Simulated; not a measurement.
Run report: Si$_{2}$H$_{4}$ClF, geometry relaxation

System: Si$_{2}$H$_{4}$ClF, SMILES F[SiH]([SiH3])Cl.
Method: PBE/def2-SVP, RKS.

The geometry comes from this level: PBE0-D4/def2-TZVP. Figures and captions count atoms from 1; the log counts them from 0 in places.

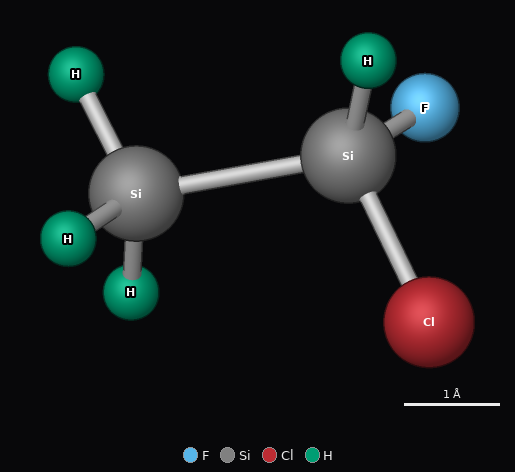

**Figure 1.** The structure as given in the input (ball-and-stick view, seen at a tilt).

### Summary

| quantity | value |
| --- | --- |
| outcome | converged |
| total energy | −1140.528146 hartree |
| basis functions | 88 |
| largest force | 0.001 eV/Å |
| SCF solution under orbital rotations | stable |
| HOMO | −7.11 eV |
| LUMO | −1.24 eV |
| dipole moment | 1.53 D |
| hardware | 1 thread of Intel Xeon (Sapphire Rapids), 16 GiB of memory available, shared host |
| wall time | 27 s |
| peak memory | 0.14 GiB |

### Input file
```yaml
crystal:
  periodic: [false, false, false]
  atoms:
    - {symbol: F, position_ang: [-1.329000, 1.796800, 0.161200]}
    - {symbol: Si, position_ang: [-0.382900, 0.812800, -0.667700]}
    - {symbol: Si, position_ang: [0.539000, -0.793000, 0.761300]}
    - {symbol: Cl, position_ang: [-1.534100, -0.130100, -2.075900]}
    - {symbol: H, position_ang: [0.596600, 1.655400, -1.392300]}
    - {symbol: H, position_ang: [1.355700, -0.131100, 1.812300]}
    - {symbol: H, position_ang: [1.403500, -1.693800, -0.044400]}
    - {symbol: H, position_ang: [-0.556600, -1.574100, 1.389600]}
basis:
  gaussian: {orbitals: def2-SVP}
hamiltonian: {xc: pbe}
relax: {f_tol: 0.002}
output: {orbitals: {seedname: orbitals}}
```

Launched with:
```bash
dft run input.yaml --threads 1 --pin off --max-ram 3480MiB --events-out events.jsonl --progress --plain --runs-dir runs
```

### Output
```
The last accepted step is kept in runs//last_step.txt (removed where the run ends without a failure and the disk answers)
Functional definition: PBE
  name "PBE"
  parameter kappa = 0.804
  parameter beta = 0.06672455060314922
  exchange = pbe_x(kappa = kappa, mu = beta*pi^2/3)
  correlation = pbe_c(beta = beta)
967 factors; their error is unknown
mean field evaluation 1: about -31033.4291 eV, gradient 3.2e1 eV
mean field evaluation 2: about -31029.0649 eV, gradient 6.4e1 eV
mean field evaluation 4: about -31035.3714 eV, gradient 1.6e0 eV
mean field evaluation 8: about -31035.3813 eV, gradient 3.2e-2 eV
mean field evaluation 16: about -31035.2976 eV, gradient 1.1e-5 eV
mean field -31035.29758382 eV, -1140.5261497253 hartree, gradient 1.1e-5 eV, S^2 0.000000; 0 other end points of the search recorded, 0 dependent functions left out
the calculation of the forces begins
reference -31035.29761713 eV, -1140.5261509492 hartree; 29, 29 occupied and 59, 59 virtual orbitals, 967 factors
relax step   1: F+E_penalty+E_count = -31035.29758382 eV  Δ(F+E_penalty+E_count) = +0.000e0 eV  max|allowed force component| = 9.279e-1 eV/Å  Δτ_max = 0.0000 Å  (25 SCF iters, accepted)
these checks for a lower state are left out or cut short: starts, cluster_reference, orbital_swaps, neighbouring_geometries, increment
967 factors; their error is unknown
mean field -31035.33970270 eV, -1140.5276975653 hartree, gradient 7.4e-6 eV, S^2 0.000000; 0 other end points of the search recorded, 0 dependent functions left out
the calculation of the forces begins
reference -31035.33973610 eV, -1140.5276987927 hartree; 29, 29 occupied and 59, 59 virtual orbitals, 967 factors
relax step   2: F+E_penalty+E_count = -31035.33970270 eV  Δ(F+E_penalty+E_count) = -4.212e-2 eV  max|allowed force component| = 5.942e-1 eV/Å  Δτ_max = 0.0403 Å  (27 SCF iters, accepted)
these checks for a lower state are left out or cut short: starts, cluster_reference, orbital_swaps, neighbouring_geometries, increment
967 factors; their error is unknown
mean field -31035.34961144 eV, -1140.5280617049 hartree, gradient 1.0e-5 eV, S^2 0.000000; 0 other end points of the search recorded, 0 dependent functions left out
the calculation of the forces begins
reference -31035.34964474 eV, -1140.5280629285 hartree; 29, 29 occupied and 59, 59 virtual orbitals, 967 factors
relax step   3: F+E_penalty+E_count = -31035.34961144 eV  Δ(F+E_penalty+E_count) = -9.909e-3 eV  max|allowed force component| = 2.156e-1 eV/Å  Δτ_max = 0.0390 Å  (27 SCF iters, accepted)
these checks for a lower state are left out or cut short: starts, cluster_reference, orbital_swaps, neighbouring_geometries, increment
967 factors; their error is unknown
mean field evaluation 32: about -31035.4288 eV, gradient 1.4e0 eV
mean field -31035.35153644 eV, -1140.5281324475 hartree, gradient 9.2e-6 eV, S^2 0.000000; 0 other end points of the search recorded, 0 dependent functions left out
the calculation of the forces begins
reference -31035.35156974 eV, -1140.5281336711 hartree; 29, 29 occupied and 59, 59 virtual orbitals, 967 factors
relax step   4: F+E_penalty+E_count = -31035.35153644 eV  Δ(F+E_penalty+E_count) = -1.925e-3 eV  max|allowed force component| = 3.558e-2 eV/Å  Δτ_max = 0.0317 Å  (26 SCF iters, accepted)
these checks for a lower state are left out or cut short: starts, cluster_reference, orbital_swaps, neighbouring_geometries, increment
967 factors; their error is unknown
mean field -31035.35181768 eV, -1140.5281427827 hartree, gradient 9.3e-6 eV, S^2 0.000000; 0 other end points of the search recorded, 0 dependent functions left out
the calculation of the forces begins
reference -31035.35185097 eV, -1140.5281440060 hartree; 29, 29 occupied and 59, 59 virtual orbitals, 967 factors
relax step   5: F+E_penalty+E_count = -31035.35181768 eV  Δ(F+E_penalty+E_count) = -2.812e-4 eV  max|allowed force component| = 7.061e-3 eV/Å  Δτ_max = 0.0082 Å  (28 SCF iters, accepted)
these checks for a lower state are left out or cut short: starts, cluster_reference, orbital_swaps, neighbouring_geometries, increment
967 factors; their error is unknown
mean field -31035.35185470 eV, -1140.5281441434 hartree, gradient 1.1e-5 eV, S^2 0.000000; 0 other end points of the search recorded, 0 dependent functions left out
the calculation of the forces begins
reference -31035.35188798 eV, -1140.5281453663 hartree; 29, 29 occupied and 59, 59 virtual orbitals, 967 factors
relax step   6: F+E_penalty+E_count = -31035.35185470 eV  Δ(F+E_penalty+E_count) = -3.702e-5 eV  max|allowed force component| = 4.872e-3 eV/Å  Δτ_max = 0.0059 Å  (21 SCF iters, accepted)
these checks for a lower state are left out or cut short: starts, cluster_reference, orbital_swaps, neighbouring_geometries, increment
967 factors; their error is unknown
mean field -31035.35154572 eV, -1140.5281327882 hartree, gradient 9.2e-6 eV, S^2 0.000000; 0 other end points of the search recorded, 0 dependent functions left out
the calculation of the forces begins
reference -31035.35157900 eV, -1140.5281340112 hartree; 29, 29 occupied and 59, 59 virtual orbitals, 967 factors
relax step   7: F+E_penalty+E_count = -31035.35154572 eV  Δ(F+E_penalty+E_count) = +3.090e-4 eV  max|allowed force component| = 4.018e-2 eV/Å  Δτ_max = 0.0139 Å  (27 SCF iters, rejected (line search))
these checks for a lower state are left out or cut short: starts, cluster_reference, orbital_swaps, neighbouring_geometries, increment
967 factors; their error is unknown
mean field evaluation 64: about -31035.3519 eV, gradient 1.5e-5 eV
mean field -31035.35187660 eV, -1140.5281449481 hartree, gradient 1.5e-5 eV, S^2 0.000000; 0 other end points of the search recorded, 0 dependent functions left out
the calculation of the forces begins
reference -31035.35190988 eV, -1140.5281461709 hartree; 29, 29 occupied and 59, 59 virtual orbitals, 967 factors
relax step   8: F+E_penalty+E_count = -31035.35187660 eV  Δ(F+E_penalty+E_count) = -2.190e-5 eV  max|allowed force component| = 6.537e-4 eV/Å  Δτ_max = 0.0040 Å  (21 SCF iters, accepted)
```

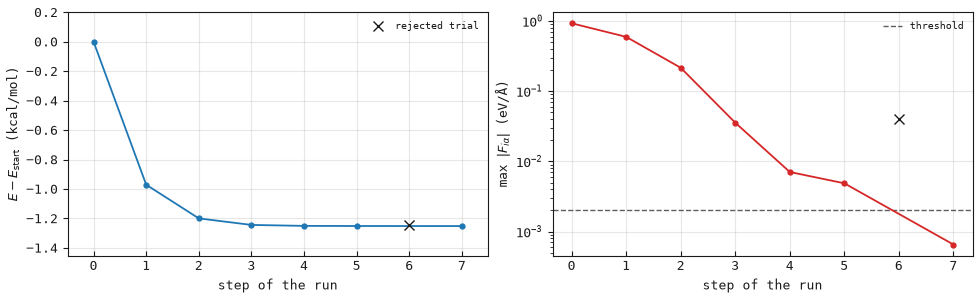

**Figure 2.** Progress of the relaxation, step by step (the first geometry is step 0 here and step 1 in the log).

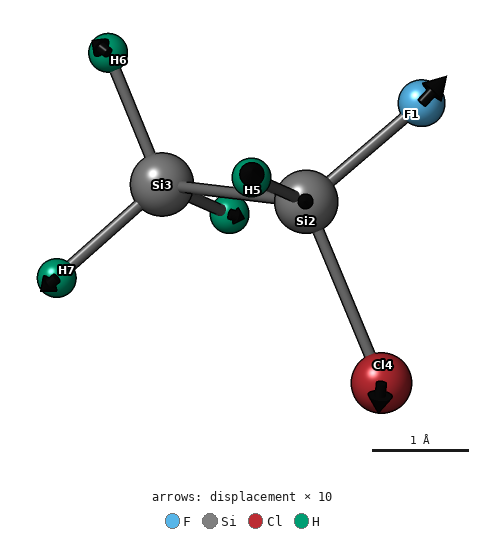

**Figure 3.** The starting structure with the displacements as black arrows, magnified 10 times (ball-and-stick view, seen at a tilt). The two geometries are laid on each other by the best rigid fit. The atom that moves furthest after the best rigid fit is F1 (0.040 Å). Largest moves by element: F 0.040 Å, Cl 0.036 Å, H 0.036 Å, Si 0.015 Å. Distances before and after: F1–Si2 1.597 → 1.640 Å, Si2–Cl4 2.049 → 2.079 Å, Si2–H5 1.481 → 1.500 Å, Si3–H6 1.487 → 1.505 Å. After 7 geometry steps the energy has fallen by 1.25 kcal/mol. Largest force component: 0.93 eV/Å at the start, 0.00065 eV/Å at the end. The line search rejected the trial step at point 6 (counted from 0) and went back. (Atoms are counted from 1 in the order of the input.)

```
967 factors; their error is unknown
mean field -31035.35187660 eV, -1140.5281449481 hartree, gradient 1.5e-5 eV, S^2 0.000000; 1 other end points of the search recorded, 0 dependent functions left out
the calculation of the forces begins
reference -31035.35190988 eV, -1140.5281461709 hartree; 29, 29 occupied and 59, 59 virtual orbitals, 967 factors
Total energy: -31035.35190988 eV, -1140.5281461709 hartree
Atom 0 at    -1.349598     1.820831     0.186095 Å, force     0.000202    -0.000529    -0.000104 eV/Å
Atom 1 at    -0.376806     0.822236    -0.676924 Å, force    -0.000538    -0.000065    -0.000118 eV/Å
Atom 2 at     0.543314    -0.792452     0.759905 Å, force    -0.000106     0.000505    -0.000088 eV/Å
Atom 3 at    -1.542751    -0.162754    -2.088482 Å, force     0.000263     0.000411     0.000575 eV/Å
Atom 4 at     0.607736     1.684182    -1.410523 Å, force    -0.000045     0.000180    -0.000350 eV/Å
Atom 5 at     1.371055    -0.138087     1.832448 Å, force    -0.000091    -0.000075     0.000309 eV/Å
Atom 6 at     1.413874    -1.715758    -0.047804 Å, force     0.000535    -0.000654    -0.000126 eV/Å
Atom 7 at    -0.574624    -1.575299     1.389384 Å, force    -0.000220     0.000228    -0.000098 eV/Å
Dipole moment:     0.296100    -0.093982     0.067513 e Å
```

### Trajectory as extended XYZ (Å, eV, eV/Å), 8 frames, from step=1 to step=8
```
8
Properties=species:S:1:pos:R:3:forces:R:3 step=1 energy=-31035.29758
F    -1.3290    1.7968    0.1612   -0.8886   0.9279   0.8353
Si   -0.3829    0.8128   -0.6677    0.8829  -0.6929  -0.3611
Si    0.5390   -0.7930    0.7613   -0.0822   0.1665  -0.1414
Cl   -1.5341   -0.1301   -2.0759   -0.3293  -0.3232  -0.4038
H     0.5966    1.6554   -1.3923    0.2748   0.1854  -0.1497
H     1.3557   -0.1311    1.8123    0.1821   0.1266   0.2414
H     1.4035   -1.6938   -0.0444    0.1943  -0.2132  -0.1628
H    -0.5566   -1.5741    1.3896   -0.2340  -0.1771   0.1421
8
Properties=species:S:1:pos:R:3:forces:R:3 step=2 energy=-31035.33970
F    -1.3345    1.8082    0.1819   -0.5066   0.5102   0.3993
Si   -0.3880    0.8238   -0.6796    0.4752  -0.5942  -0.3335
Si    0.5399   -0.7890    0.7570   -0.0427   0.0327  -0.0548
Cl   -1.5567   -0.1561   -2.0968    0.0323   0.0480   0.0315
H     0.6180    1.6715   -1.3920    0.0131   0.0544  -0.0833
H     1.3632   -0.1308    1.8243    0.0447   0.0460   0.0560
H     1.4143   -1.7070   -0.0436    0.0498  -0.0529  -0.0492
H    -0.5641   -1.5776    1.3928   -0.0659  -0.0442   0.0340
8
Properties=species:S:1:pos:R:3:forces:R:3 step=3 energy=-31035.34961
F    -1.3601    1.8348    0.1694   -0.0273   0.0480   0.1036
Si   -0.3792    0.8275   -0.6665    0.0148  -0.0947  -0.2156
Si    0.5424   -0.7997    0.7595    0.0046   0.0253   0.0539
Cl   -1.5438   -0.1521   -2.0891    0.0297   0.0008   0.0407
H     0.6094    1.6797   -1.4099   -0.0003  -0.0098   0.0497
H     1.3706   -0.1352    1.8275   -0.0064  -0.0222  -0.0066
H     1.4190   -1.7218   -0.0458   -0.0240   0.0325  -0.0069
H    -0.5660   -1.5904    1.3989    0.0089   0.0200  -0.0187
8
Properties=species:S:1:pos:R:3:forces:R:3 step=4 energy=-31035.35154
F    -1.3459    1.8178    0.1921    0.0104  -0.0051  -0.0356
Si   -0.3775    0.8208   -0.6795   -0.0162  -0.0066   0.0215
Si    0.5396   -0.7927    0.7615    0.0194   0.0001  -0.0082
Cl   -1.5453   -0.1580   -2.0956    0.0108   0.0162   0.0221
H     0.6118    1.6795   -1.4127   -0.0169  -0.0025   0.0117
H     1.3677   -0.1329    1.8319   -0.0094  -0.0077  -0.0123
H     1.4137   -1.7102   -0.0500   -0.0028  -0.0050   0.0137
H    -0.5720   -1.5815    1.3964    0.0046   0.0107  -0.0130
8
Properties=species:S:1:pos:R:3:forces:R:3 step=5 energy=-31035.35182
F    -1.3491    1.8221    0.1859   -0.0004   0.0021  -0.0012
Si   -0.3786    0.8211   -0.6767    0.0012  -0.0068  -0.0069
Si    0.5414   -0.7934    0.7605    0.0056   0.0043  -0.0002
Cl   -1.5455   -0.1577   -2.0921    0.0019   0.0007   0.0071
H     0.6112    1.6783   -1.4091   -0.0035   0.0041   0.0028
H     1.3688   -0.1343    1.8307   -0.0014  -0.0025  -0.0003
H     1.4153   -1.7125   -0.0486   -0.0009  -0.0030   0.0016
H    -0.5713   -1.5807    1.3935   -0.0024   0.0010  -0.0029
8
Properties=species:S:1:pos:R:3:forces:R:3 step=6 energy=-31035.35186
F    -1.3489    1.8226    0.1855    0.0002   0.0010  -0.0006
Si   -0.3775    0.8221   -0.6767    0.0019  -0.0049   0.0039
Si    0.5419   -0.7930    0.7598    0.0039   0.0031   0.0005
Cl   -1.5443   -0.1617   -2.0880   -0.0025   0.0002  -0.0040
H     0.6101    1.6813   -1.4095   -0.0025   0.0024  -0.0018
H     1.3690   -0.1359    1.8312    0.0005  -0.0020   0.0034
H     1.4152   -1.7135   -0.0484   -0.0011  -0.0015   0.0004
H    -0.5733   -1.5789    1.3903   -0.0003   0.0017  -0.0017
8
Properties=species:S:1:pos:R:3:forces:R:3 step=7 energy=-31035.35155 accepted=F
F    -1.3478    1.8203    0.1854   -0.0035  -0.0051   0.0005
Si   -0.3781    0.8193   -0.6786    0.0197   0.0402  -0.0024
Si    0.5466   -0.7899    0.7631   -0.0208  -0.0169  -0.0184
Cl   -1.5483   -0.1601   -2.0909    0.0117  -0.0063   0.0179
H     0.6060    1.6818   -1.4143   -0.0088  -0.0132   0.0053
H     1.3732   -0.1438    1.8418   -0.0074   0.0115  -0.0130
H     1.4160   -1.7116   -0.0475    0.0055  -0.0051   0.0034
H    -0.5753   -1.5731    1.3849    0.0035  -0.0050   0.0067
8
Properties=species:S:1:pos:R:3:forces:R:3 step=8 energy=-31035.35188
F    -1.3496    1.8208    0.1861    0.0002  -0.0005  -0.0001
Si   -0.3768    0.8222   -0.6769   -0.0005  -0.0001  -0.0001
Si    0.5433   -0.7925    0.7599   -0.0001   0.0005  -0.0001
Cl   -1.5428   -0.1628   -2.0885    0.0003   0.0004   0.0006
H     0.6077    1.6842   -1.4105    0.0000   0.0002  -0.0003
H     1.3711   -0.1381    1.8324   -0.0001  -0.0001   0.0003
H     1.4139   -1.7158   -0.0478    0.0005  -0.0007  -0.0001
H    -0.5746   -1.5753    1.3894   -0.0002   0.0002  -0.0001
```

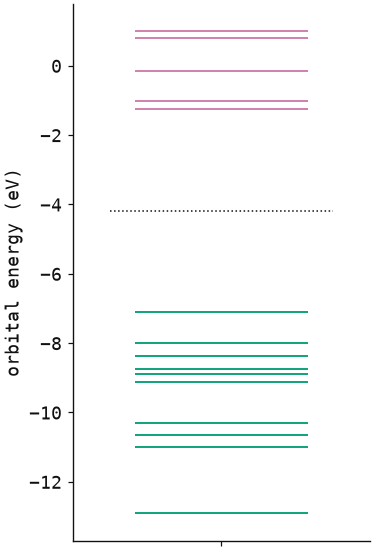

**Figure 4.** Orbital energies near the frontier; the dotted line parts filled from empty levels, and levels within 0.02 eV of each other stand side by side. Highest filled −7.11 eV, lowest empty −1.24 eV, 5.87 eV apart.

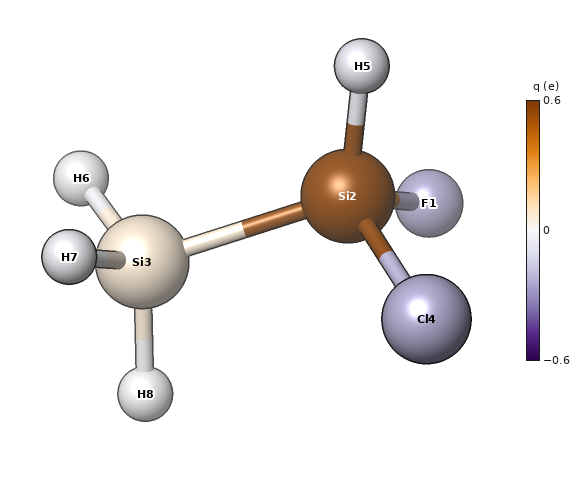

**Figure 5.** Mulliken charges, as the colour of each atom (ball-and-stick view, seen at a tilt; atoms are numbered from 1 in the order of the input; Mulliken charges depend strongly on the basis). By element: F −0.29, Si +0.07 to +0.57, Cl −0.22 and H −0.06 to −0.02 e.
